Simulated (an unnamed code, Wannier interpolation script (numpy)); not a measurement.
**Spin Hall response of 1T PdTe2 monolayer**

Wanted: a Wannier model of 1T PdTe2 monolayer with spin–orbit coupling and its spin Hall conductivity.

Program: the unnamed code. Level of theory: PBE, plane waves, spinors with spin–orbit coupling; Wannier interpolation. Results are calculated unless marked as measured.

### 1. Set-up

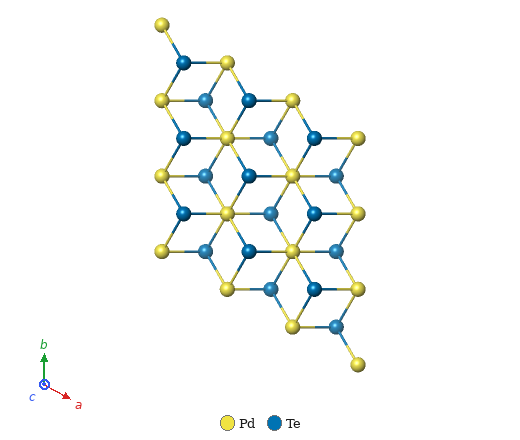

Start, viewed from above; palladium yellow, tellurium blue. 3×3×1 cells are drawn. Some periodic images of atoms are drawn too.

The cell holds 3 atoms: 1 Pd and 2 Te. Cell: a = 3.800 Å, b = 3.800 Å, c = 16.200 Å, α = 90.0°, β = 90.0°, γ = 120.0°. own sheet built from covalent radii, 13 A of vacuum; start for a relaxation. Vacuum lies along c.

 

### 2. Coarse relaxation

The built sheet is only a guess, so atoms and in-plane cell are relaxed first, cheaply: no spin–orbit coupling and a coarse mesh. The height of the cell is held.

The input, input.yaml:

```yaml
crystal:
  lattice:
    - [3.80044, 0.0, 0.0]
    - [-1.90022, 3.291278, 0.0]
    - [0.0, 0.0, 16.2]
  atoms:
    - { symbol: Pd, position: [0.0, 0.0, 0.5] }
    - { symbol: Te, position: [0.33333333, 0.66666667, 0.59866131] }
    - { symbol: Te, position: [0.66666667, 0.33333333, 0.40133869] }
kpoints:
  mp_grid: { grid: [5, 5, 1] }
scf:
  occupations: { method: fermi_dirac, width: 0.05 }
  max_iter: 100
hamiltonian:
  xc: pbe
relax:
  adjacent_minimum: "off"
  f_tol: 0.05
  max_steps: 40
  cell: { fix: [c, alpha, beta] }
```

Command:

```sh
$ dft run input.yaml --threads 4 --pin off --max-ram 10240MiB --backend cpu --events-out ev --progress --plain --runs-dir out
```

Numbers of over 12 decimals in the logs are rounded to 6 here.

The program printed:

```text
Engine: dft, aarch64-unknown-linux-gnu
Pseudopotentials: kind: paw
Pseudopotential: Pd, paw, valence charge 18, recommended cutoff 420 eV (normal), Pd.paw
Pseudopotential: Te, paw, valence charge 16, recommended cutoff 420 eV (normal), Te.paw
Functional definition: PBE
  parameter kappa = 0.804
  parameter beta = 0.066725
  exchange = pbe_x(kappa = kappa, mu = beta*pi^2/3)
[...]
F+E_penalty+E_count = -20933.41284135 eV   max|allowed force component| = 3.512e-4 eV/Å   (the final SCF, on the basis selected at the relaxed cell)
  cell:  # Å, volume = 228.0716 Å³
    - [4.031929, 0, 0]
    - [-2.015964, 3.491753, 0]
    - [0, 0, 16.2]
  atoms:
    - { symbol: Pd, position: [0, 0, 0.5] }
    - { symbol: Te, position: [0.333333, 0.666667, 0.585330] }
    - { symbol: Te, position: [0.666667, 0.333333, 0.414670] }
[key lines of the parts left out:]
SCF converged after 7 iterations
Free energy (F): -20933.412841 eV
Fermi energy:    1.049648 eV
P = ⅓ Tr σ = 0.0012 GPa (0.012 kbar)
```

Elapsed: 3.8 s, on 4 threads of Arm Neoverse V2, shared host; peak memory 0.5 GiB.

Step by step:

```
step  energy less that of the first step (eV)  largest force component (eV/Å)  pressure (GPa)  volume (Å³)
   1                                   0.0000                          0.2936            0.09       202.63
   2                                  -0.1164                          0.1711            0.98       214.95
   3                                  -0.1138                          0.4965            0.44       235.71
   4                                  -0.1587                          0.0464            0.10       224.91
   5                                  -0.1608                          0.0243           -0.03       229.15
   6                                  -0.1613                          0.0006            0.00       228.07
  7*                                  -0.1635                          0.0004            0.00       228.07
```

Relaxation steps marked * repeat the geometry before them on a plane-wave basis chosen anew for their cell, so energy and pressure can jump there. Relaxation step 3 was tried and not accepted.

The run keeps the 12 symmetry operations that it works with, so distortions that break them were not tested.

```
cell as run  before  after  change
      a (Å)   3.800  4.032  +6.1 %
      b (Å)   3.800  4.032  +6.1 %
```

The atoms that moved most (Å, along periodic axes as changes of fractional coordinates times the final cell, across vacuum about the mean position):

```
atom     dx     dy      dz  length
 Te2  0.000  0.000  -0.216   0.216
 Te3  0.000  0.000   0.216   0.216
```

Final coordinates:

```xyz
3
Lattice="4.0319 0.0000 0.0000 -2.0160 3.4918 0.0000 0.0000 0.0000 16.2000" Properties=species:S:1:pos:R:3
Pd    0.0000    0.0000    8.1000
Te    0.0000    2.3278    9.4823
Te    2.0160    1.1639    6.7177
```

### 3. Relaxation

A finer mesh and a tighter force limit carry the relaxation on; a new start also renews the basis for the changed cell.

The input, input.yaml:

```yaml
crystal:
  lattice:
    - [4.0319285563, 0.0, 0.0]
    - [-2.0159642781, 3.491752556, 0.0]
    - [0.0, 0.0, 16.2]
  atoms:
    - { symbol: Pd, position: [0.0, 0.0, 0.5] }
    - { symbol: Te, position: [0.3333333333, 0.6666666667, 0.5853299054] }
    - { symbol: Te, position: [0.6666666667, 0.3333333333, 0.4146700946] }
kpoints:
  mp_grid: { grid: [7, 7, 1] }
scf:
  occupations: { method: fermi_dirac, width: 0.05 }
  max_iter: 100
hamiltonian:
  xc: pbe
relax:
  adjacent_minimum: "off"
  f_tol: 0.01
  max_steps: 60
  cell: { fix: [c, alpha, beta] }
```

The program printed:

```text
[...]
Crystal: 3 atoms, lattice volume = 228.072 Å³
Basis set: ecut = 420 eV, 4471 PW (Γ), exchange–correlation on 54×54×240 points (8 copies of the dense FFT grid, shifted against one another)
Bands: 30, of which v1, the nominal top of the filled ones, is band 25 counted from 1 (24 counted from 0)
Symmetry: 12 space group operations
[...]
k-points: 8 of 49
[...]
-0.000000       0.000000      -0.001051
  P = ⅓ Tr σ = -0.0057 GPa (-0.057 kbar)
--- Relaxed structure (3 steps of the walk, 2 accepted, 1 SCFs on fresh bases) ---
[...]
cell:  # Å, volume = 227.8516 Å³
    - [4.029983, -2.885366001728912e-11, 0]
    - [-2.014991, 3.490068, 0]
    - [0, 0, 16.2]
  atoms:
    - { symbol: Pd, position: [0, 0, 0.5] }
    - { symbol: Te, position: [0.333333, 0.666667, 0.585039] }
    - { symbol: Te, position: [0.666667, 0.333333, 0.414961] }
[key lines of the parts left out:]
SCF converged after 5 iterations
Free energy (F): -20933.496189 eV
Fermi energy:    1.104711 eV
```

It took 2.7 s on 4 threads; peak memory 0.51 GiB; 9.4 s of CPU time.

Little changed from the start: no atom moved by 0.005 Å and no cell edge by 0.1 %.

### 4. Self-consistent run

A spin Hall current needs spin–orbit coupling here, so the states are spinors from the start. The run fixes the density and the energy scale for the windows of the Wannier step. A path through the zone is solved too, as a test for the model.

The input, input.yaml:

```yaml
crystal:
  lattice:
    - [4.0299829875, 0.0, 0.0]
    - [-2.0149914937, 3.490067644, 0.0]
    - [0.0, 0.0, 16.2]
  atoms:
    - { symbol: Pd, position: [0.0, 0.0, 0.5] }
    - { symbol: Te, position: [0.3333333333, 0.6666666667, 0.5850391922] }
    - { symbol: Te, position: [0.6666666667, 0.3333333333, 0.4149608078] }
kpoints:
  mp_grid: { grid: [6, 6, 1] }
  band_path:
    path:
      - [0.0, 0.0, 0.0]
      - [0.5, 0.0, 0.0]
      - [0.3333333333, 0.3333333333, 0.0]
      - [0.0, 0.0, 0.0]
    npoints: 15
scf:
  occupations: { method: fermi_dirac, width: 0.05 }
  n_extra_bands: 8
  max_iter: 120
hamiltonian:
  xc: pbe
magnetization:
  noncollinear: true
  spin_orbit: true
output:
  write_bands: true
  eigenvalues: true
checkpoint:
  write: ck
```

The program printed:

```text
[...]
non-collinear run that drives no moment, with spin-orbit: no starting moment large enough to seed its density (crystal.atoms[].spin), no starting occupations that ask for one, no magnetisation constraint and no magnetic field, so the semilocal B_xc is pinned to zero
Crystal: 3 atoms, lattice volume = 227.852 Å³
Basis set: ecut = 420 eV, 4471 PW (Γ)
Bands: 58, of which v1, the nominal top of the filled ones, is band 50 counted from 1 (49 counted from 0)
Symmetry: 12 space group operations + 12 with time reversal
[...]
k-points: 7 of 36
Projection manifold: j_resolved (fully-relativistic pseudo-atomic orbitals)
[...]
SCF iter   1: F=—  HF=-20944.369570 eV  |F-HF|=—  |Δ(HF+E_count)|=         —  Δρ=8.61e-2  dr2=2.54e1  dr2_m=0.00e0 (ungated)  ethr=3.10e-3  |M|=0.00e0 ∫|m|=0.00e0 μB  |m|>n=0.0e0 m-floor=0.0e0 τ_xc=0.0e0  β_m=0.30  ⟨swp⟩=11.9  Hψ=1172  notcnv=0
[...]
spin=Noncollinear: Resta preconditioning applied to the charge; magnetization (m_x, m_y, m_z) channels mix plain (no charge-response kernel on spin).
SCF iter   2: F=—  HF=-20941.259589 eV  |F-HF|=—  |Δ(HF+E_count)|=    3.11e0  Δρ=2.49e-2  dr2=1.70e0  dr2_m=0.00e0 (ungated)  ethr=3.10e-3  |M|=0.00e0 ∫|m|=0.00e0 μB  |m|>n=0.0e0 m-floor=0.0e0 τ_xc=0.0e0  β_m=0.62  ⟨swp⟩=4.0  Hψ=542  notcnv=0  defer=10
[...]
spin=Noncollinear: LDOS preconditioning applied to the charge; magnetization (m_x, m_y, m_z) channels mix plain (no charge-response kernel on spin).
SCF iter   3: F=—  HF=-20940.983515 eV  |F-HF|=—  |Δ(HF+E_count)|=   2.76e-1  Δρ=5.96e-3  dr2=4.11e-2  dr2_m=0.00e0 (ungated)  ethr=3.10e-3  |M|=0.00e0 ∫|m|=0.00e0 μB  |m|>n=0.0e0 m-floor=0.0e0 τ_xc=0.0e0  β_m=0.74  ⟨swp⟩=3.0  Hψ=317  notcnv=0  defer=2
[...]
SCF iter   8: F=-20940.981249 eV  HF=-20940.981249 eV  |F-HF|=4.47e-8  |Δ(HF+E_count)|=   1.78e-6  Δρ=4.90e-6  dr2=5.59e-8  dr2_m=0.00e0 (ungated)  ethr=2.00e-10  |M|=0.00e0 ∫|m|=0.00e0 μB  |m|>n=0.0e0 m-floor=0.0e0 τ_xc=0.0e0  ⟨swp⟩=6.4  Hψ=794  notcnv=0
SCF 1 converged in 8 iterations: F = -20940.981249 eV  dr2 = 5.59e-8
[...]
NSCF: frozen V_eff on 46 k-points
SCF converged after 8 iterations
Magnetization: |M| = 0.0000 μB,  M = (+0.0000, +0.0000, +0.0000) μB
Absolute magnetization: 0.0000 μB (∫|m|)
  site 0: m = (+0.0000, +0.0000, +0.0000) μB, |m| = 0.0000 μB  (R = 1.12 Å)
  site 1: m = (+0.0000, +0.0000, +0.0000) μB, |m| = 0.0000 μB  (R = 1.12 Å)
  site 2: m = (+0.0000, +0.0000, +0.0000) μB, |m| = 0.0000 μB  (R = 1.12 Å)
Free energy (F): -20940.981249 eV
[...]
Internal energy: -20940.972667 eV  (E = F + TS)
E sigma→0 (E₀):  -20940.976958 eV
Entropy (-TS):   -0.008583 eV (-2.861 meV/atom)
Fermi energy:    1.283699 eV
[...]
--- Band table (eV; the first three rows and the last of 7) ---
  k-point 0: bands = [... 46 lower, 0.8544, 0.8544, 1.2792, 1.2792, 2.3728, 2.3728, 2.8129, 2.8129, ... 4 higher]
  k-point 1: bands = [... 46 lower, 0.4121, 0.4121, 0.8246, 0.8246, 1.4544, 1.4544, 2.4570, 2.4570, ... 4 higher]
  k-point 2: bands = [... 46 lower, -0.5924, -0.5924, -0.0000, -0.0000, 1.5867, 1.5867, 2.4397, 2.4397, ... 4 higher]
  k-point 6: bands = [... 46 lower, -1.0688, -1.0688, -0.9843, -0.9843, 1.4743, 1.4743, 1.6193, 1.6193, ... 4 higher]
```

The job ended after 21 s (4 threads; peak memory 1.2 GiB).

The column dr2 measures how far the density is from self-consistency, as an energy; F and HF (Harris–Foulkes) agree once it is small.

Numbers from this step:

- Fermi energy: 1.284 eV

The run, held to time reversal, converged; its Fermi energy lies at 1.28 eV on this program's zero.

### 5. Topological invariants

The run restarts from the converged density, follows the filled states over planes of the zone, and reads parities where the symmetry of the state allows it.

input.yaml, the sections that differ from step 4:

```yaml
kpoints:
  mp_grid: { grid: [6, 6, 1] }
checkpoint:
  read: ck
output:
  topological_invariants: true
# crystal, scf, hamiltonian, magnetization: as in step 4
```

The program printed:

```text
[...]
Crystal: 3 atoms, lattice volume = 227.852 Å³
Basis set: ecut = 420 eV, 4471 PW (Γ)
Bands: 58, of which v1, the nominal top of the filled ones, is band 50 counted from 1 (49 counted from 0)
Symmetry: 12 space group operations + 12 with time reversal
[...]
k-points: 7 of 36
[...]
--- Topological invariants of the lowest 50 bands, as many as the electrons (of this functional, at the state reached) ---
  two sampled axes: the sheet's index is ν = 0
  bands 50 and 51 are separated throughout the plane, as estimated from the states at the SCF's k-points
  smallest direct gap kept (no minimum is searched for): 0.4518 eV, known to 8.6e-4 eV, at k = (0.2083, 0.7917, 0.0000) in reciprocal vectors
  plane       ν
  k3 = 0      0
[key lines of the parts left out:]
Converged-ψ floor refinement (derivative, response, wavefunction or occupation consumer): ⟨swp⟩=7.0  Hψ=1710  notcnv=0
SCF converged after 3 iterations
Magnetization: |M| = 0.0000 μB,  M = (+0.0000, +0.0000, +0.0000) μB
Free energy (F): -20940.981249 eV
Fermi energy:    1.283765 eV
```

Elapsed: 22 s, on 4 threads; peak memory 1.1 GiB.

Planes of the zone:

```
normal   place  result
    b3  centre   ν = 0
```

Odd-parity filled bands at the time-reversal-invariant points:

```
              k  odd bands
(0.0, 0.0, 0.0)         24
(0.0, 0.5, 0.0)         24
(0.5, 0.0, 0.0)         24
(0.5, 0.5, 0.0)         24
```

The Z₂ index is 0: no edge states are protected by time reversal. But these bands overlap the next ones in energy by 0.05 eV, so the system conducts: the index belongs to the lowest 50 bands, and no quantised response follows.

[end of part 1 of 2]

[Logs and program files are shortened in this print: banners, set-up blocks, solver, clock and traceback lines can be left out without a mark of their own.]

[Logs are printed without paths, hosts, clocks, repeated set-up lines and the standing remarks that a program may print on its own settings, such as how far it seeks lower states.]

[Hosts, paths, dates, database ids (printed as entryN), source tags and the programs' standing remarks are cut or masked in the printed files.]

[Where a cell is said to come from a database of computed structures, the database is the Materials Project.]

[Lattice constants of own cells that a recipe calls measured were typed without a cited source.]
